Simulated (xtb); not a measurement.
**Run report: C4H8Ge, frequency calculation (part 1 of 2)**

The run: frequency calculation of C4H8Ge, SMILES C1=[CH][GeH2][CH2]C1. Method and program: GFN1-xTB (xtb 6.7.1).

The geometry was optimised with GFN1-xTB.

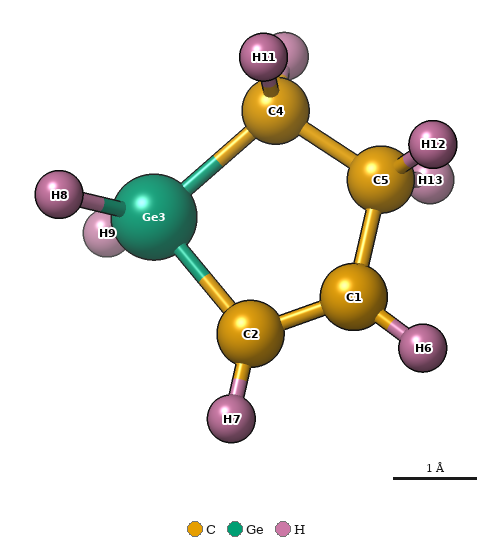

**Figure 1.** The input geometry (ball-and-stick view, seen at a tilt; atoms are numbered from 1 in the order of the input). Sticks mark near contacts. Bond lengths as drawn: C–C 1.34 to 1.54 Å, C–Ge 1.93 to 1.97 Å, C–H 1.09 to 1.10 Å and Ge–H 1.49 to 1.50 Å.

**Input (mol.coord)**
```
$coord
     -1.707764396086      2.000993198844      0.407103699028  c
     -2.061974660885      0.113213492126      2.054037811162  c
      0.394272458642     -2.532516465917      1.489803384871  ge
      1.625107775394     -0.771386204072     -1.556794175989  c
      0.402379383717      1.876705911627     -1.501160638880  c
     -2.857020236038      3.704392327581      0.370386320427  h
     -3.562757354541      0.215712237126      3.451301307710  h
     -0.687671336751     -5.096175618368      1.018864737353  h
      2.277006596607     -2.828315296205      3.576627944295  h
      3.684361230660     -0.608057175121     -1.687090792282  h
      1.013006586367     -1.783334543809     -3.259966537592  h
     -0.323162064572      2.396380595899     -3.365791200571  h
      1.804234914748      3.312425334812     -0.997321859532  h
$end
```

**File .CHRG**
```
0
```

**File .UHF**
```
0
```

**File input.inp**
```
$symmetry
   desy=0.0001
$end
```

Command:
```bash
xtb mol.coord --hess --gfn1 --input input.inp > xtb.out
```

**Output**
```
* xtb version 6.7.1
   ID    Z sym.   atoms
    1    6 c      1, 2, 4, 5
    2   32 ge     3
    3    1 h      6-13

           -------------------------------------------------
          |                Calculation Setup                |
           -------------------------------------------------

          program call               : xtb mol.coord --hess --gfn1 --input input.inp
          coordinate file            : mol.coord
          omp threads                :                     1

########################################################################
[WARNING] Please study the warnings concerning your input carefully
-1- prog_main_parseArguments: The use of '--gfn1' is discouraged, please use '--gfn 1' next time
########################################################################

           -------------------------------------------------
          |                 G F N 1 - x T B                 |
           -------------------------------------------------

      * Hamiltonian:
        H0-scaling (s, p, d)           1.850000    2.250000    2.000000
        zeta-weighting                 0.000000
      * Dispersion:
        s8                             2.400000
        a1                             0.630000
        a2                             5.000000
        s9                             0.000000
      * Repulsion:
        kExp                           1.500000
        rExp                           1.000000
      * Coulomb:
        alpha                          2.000000
        third order                    atomic
        anisotropic                    false
      * Halogen bond correction:
        rad-scale                      1.300000
        damping                        0.440000

          ...................................................
          :                      SETUP                      :
          :.................................................:
          :  # basis functions                  42          :
          :  # atomic orbitals                  41          :
          :  # shells                           27          :
          :  # electrons                        28          :
          :  # halogen bonds                     0          :
          :  max. iterations                   250          :
          :  Hamiltonian                  GFN1-xTB          :
          :  restarted?                      false          :
          :  GBSA solvation                  false          :
          :  PC potential                    false          :
          :  electronic temp.          300.0000000     K    :
          :  accuracy                    1.0000000          :
          :  -> integral cutoff          0.2500000E+02      :
          :  -> integral neglect         0.1000000E-07      :
          :  -> SCF convergence          0.1000000E-05 Eh   :
          :  -> wf. convergence          0.2000000E-04 e    :
          :  Broyden damping             0.4000000          :
          :  net charge                          0          :
          :  unpaired electrons                  0          :
          ...................................................

 iter      E             dE          RMSdq      gap      omega  full diag
   1    -14.4920288 -0.144920E+02  0.791E+00    5.04       0.0  T
   2    -14.5492413 -0.572125E-01  0.468E+00    4.62       1.0  T
   3    -14.4229919  0.126249E+00  0.249E+00    4.41       1.0  T
   4    -14.5836483 -0.160656E+00  0.506E-01    4.63       1.0  T
   5    -14.5851090 -0.146070E-02  0.163E-01    4.63       1.0  T
   6    -14.5853351 -0.226119E-03  0.468E-02    4.65       1.0  T
   7    -14.5853194  0.157569E-04  0.269E-02    4.65       1.0  T
   8    -14.5853337 -0.143683E-04  0.126E-02    4.65       2.2  T
   9    -14.5853366 -0.287012E-05  0.510E-03    4.65       5.4  T
  10    -14.5853372 -0.629687E-06  0.421E-04    4.65      65.9  T
  11    -14.5853372 -0.398636E-09  0.379E-04    4.65      73.2  T
  12    -14.5853372 -0.351373E-08  0.263E-05    4.65    1054.0  T
  13    -14.5853372 -0.170655E-10  0.166E-06    4.65   16684.8  T

   *** convergence criteria satisfied after 13 iterations ***

         #    Occupation            Energy/Eh            Energy/eV
      -------------------------------------------------------------
         1        2.0000           -0.6702257             -18.2378
       ...           ...                  ...                  ...
         8        2.0000           -0.5046834             -13.7331
         9        2.0000           -0.5004855             -13.6189
        10        2.0000           -0.4952607             -13.4767
        11        2.0000           -0.4790899             -13.0367
        12        2.0000           -0.4543251             -12.3628
        13        2.0000           -0.4433757             -12.0649
        14        2.0000           -0.4370423             -11.8925 (HOMO)
        15                         -0.2662425              -7.2448 (LUMO)
        16                         -0.2042885              -5.5590
        17                         -0.1892775              -5.1505
        18                         -0.1832210              -4.9857
        19                         -0.1665143              -4.5311
       ...                                ...                  ...
        41                          0.5829549              15.8630
      -------------------------------------------------------------
                  HL-Gap            0.1707998 Eh            4.6477 eV
             Fermi-level           -0.3516424 Eh           -9.5687 eV

 SCC (total)                   0 d,  0 h,  0 min,  0.019 sec
 SCC setup                      ...        0 min,  0.000 sec (  0.645%)
 Dispersion                     ...        0 min,  0.000 sec (  0.351%)
 classical contributions        ...        0 min,  0.000 sec (  0.270%)
 integral evaluation            ...        0 min,  0.005 sec ( 25.092%)
 iterations                     ...        0 min,  0.006 sec ( 32.329%)
 molecular gradient             ...        0 min,  0.008 sec ( 39.800%)
 printout                       ...        0 min,  0.000 sec (  1.383%)

         :::::::::::::::::::::::::::::::::::::::::::::::::::::
         ::                     SUMMARY                     ::
         :::::::::::::::::::::::::::::::::::::::::::::::::::::
         :: total energy             -14.389682534228 Eh    ::
         :: gradient norm              0.000036675265 Eh/a0 ::
         :: HOMO-LUMO gap              4.647698972657 eV    ::
         ::.................................................::
         :: SCC energy               -14.585337236007 Eh    ::
         :: -> electrostatic           0.017235380954 Eh    ::
         :: repulsion energy           0.200468316239 Eh    ::
         :: dispersion energy         -0.004813614460 Eh    ::
         :: halogen bond corr.         0.000000000000 Eh    ::
         :: add. restraining           0.000000000000 Eh    ::
         :: total charge               0.000000000000 e     ::
         :::::::::::::::::::::::::::::::::::::::::::::::::::::

           -------------------------------------------------
          |                Numerical Hessian                |
           -------------------------------------------------
step length          :   0.00500
SCC accuracy         :   0.30000
Hessian scale factor :   1.00000
frozen atoms in %    :   0.00000    0
RMS gradient         :   0.00004
estimated CPU  time      0.03 min

writing file <hessian>.

 projected vibrational frequencies (cm⁻¹)
eigval :       -0.00    -0.00    -0.00     0.00     0.00     0.00
eigval :       65.85   280.80   354.37   426.67   543.60   551.21
eigval :      624.43   636.29   676.75   722.52   734.86   860.53
eigval :      886.29   901.99   915.92  1009.31  1078.71  1093.85
eigval :     1142.52  1210.45  1271.03  1305.65  1411.17  1452.91
eigval :     1608.40  2133.63  2154.74  2943.40  2966.60  2996.43
eigval :     3013.41  3040.42  3061.54
           -------------------------------------------------
          |                Property Printout                |
           -------------------------------------------------

    * Orbital Energies and Occupations

         #    Occupation            Energy/Eh            Energy/eV
      -------------------------------------------------------------
         1        2.0000           -0.6702257             -18.2378
         2        2.0000           -0.6479669             -17.6321
         3        2.0000           -0.6386010             -17.3772
         4        2.0000           -0.6042225             -16.4417
         5        2.0000           -0.5763887             -15.6843
         6        2.0000           -0.5623600             -15.3026
         7        2.0000           -0.5573397             -15.1660
         8        2.0000           -0.5046834             -13.7331
         9        2.0000           -0.5004855             -13.6189
        10        2.0000           -0.4952607             -13.4767
        11        2.0000           -0.4790899             -13.0367
        12        2.0000           -0.4543251             -12.3628
        13        2.0000           -0.4433757             -12.0649
        14        2.0000           -0.4370423             -11.8925 (HOMO)
        15                         -0.2662425              -7.2448 (LUMO)
        16                         -0.2042885              -5.5590
        17                         -0.1892775              -5.1505
        18                         -0.1832210              -4.9857
        19                         -0.1665143              -4.5311
        20                         -0.1593456              -4.3360
        21                         -0.1167012              -3.1756
        22                         -0.1068010              -2.9062
        23                         -0.0810969              -2.2068
        24                         -0.0786900              -2.1413
        25                         -0.0755128              -2.0548
       ...                                ...                  ...
        41                          0.5829549              15.8630
      -------------------------------------------------------------
                  HL-Gap            0.1707998 Eh            4.6477 eV
             Fermi-level           -0.3516424 Eh           -9.5687 eV
```

Run time: the xtb run behind this (13 atoms in its input) took 1.9 s (wall time) on one thread of Intel Xeon at 2.5 GHz (Skylake/Cascade Lake). The host was shared, so the time is rough.
